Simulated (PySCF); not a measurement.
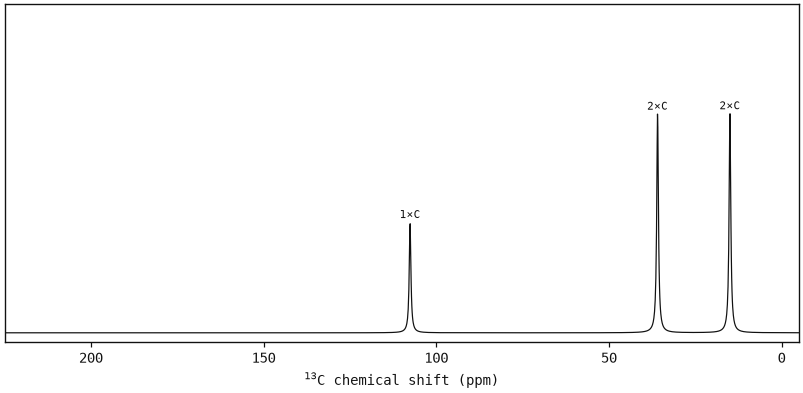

GIAO shifts, WP04/pcSseg-2 (IEF-PCM chloroform) with PySCF, at a PBE0-D3(BJ)/def2-TZVP geometry (no frequency check), against TMS for ¹³C computed at the same level. fully decoupled, line heights follow the number of nuclei, widths are arbitrary (no quadrupolar broadening); values of one conformer, averaged over methyl-type rotors and exact or near symmetry; other conformers aren't averaged in.

### Which structure fits the spectrum?
A. C₅H₁₁F (CH3CH2CH2CHFCH3), SMILES CCC[C@@H](C)F
B. C₃H₆O₂ (propanoic acid), SMILES CCC(=O)O
C. C₅H₁₁F, SMILES CCC(F)CC
D. C₅H₃ClOS, SMILES O=C(Cl)c1ccsc1

Option C. Its ¹³C signals: 107.6 (1 C), 35.9 (2 C), 15.0 (2 C) ppm.

Cost: 4 timed runs behind this (WP04/pcSseg-2 NMR shielding; inputs of 11 to 17 atoms) took 20 to 61 s of wall time each, on one thread of Arm Neoverse V1 or Arm Neoverse V2. The hosts were shared with other jobs.
